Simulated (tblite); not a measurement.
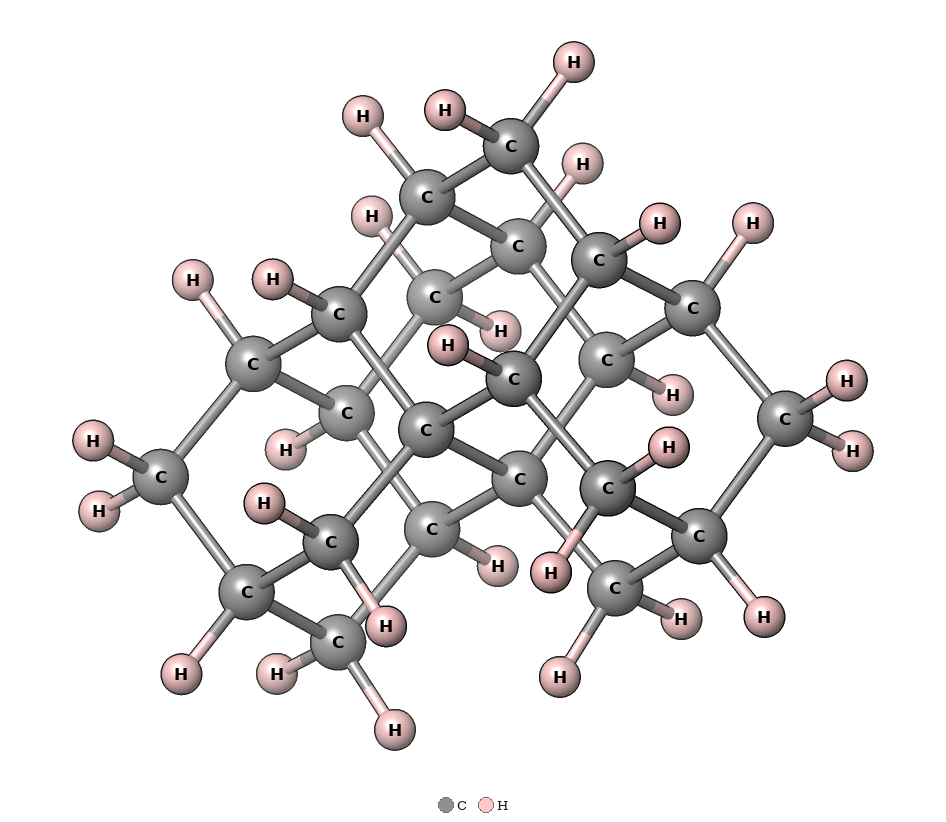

Orthographic view. Distant atoms are faded towards the background colour. The computed structure is the end point of a GFN2-xTB optimisation. No frequency run is at hand to confirm it as a minimum.

Question: Write the InChI string.

Answer: InChI=1S/C22H28/c1-9-3-17-11-5-16-15-6-12-14-2-10-4-18(12)21(7-9,19(15)13(1)11)22(17,8-10)20(14)16/h9-20H,1-8H2/t9-,10-,11+,12+,13+,14+,15-,16-,17-,18-,19+,20+,21-,22-/m0/s1

Time and hardware: the GFN2-xTB harmonic vibrations run behind this (50 atoms in its input) took 10 s on 2 threads of Arm Neoverse N1, with a peak memory of 0.16 GiB. The host was shared with other jobs.
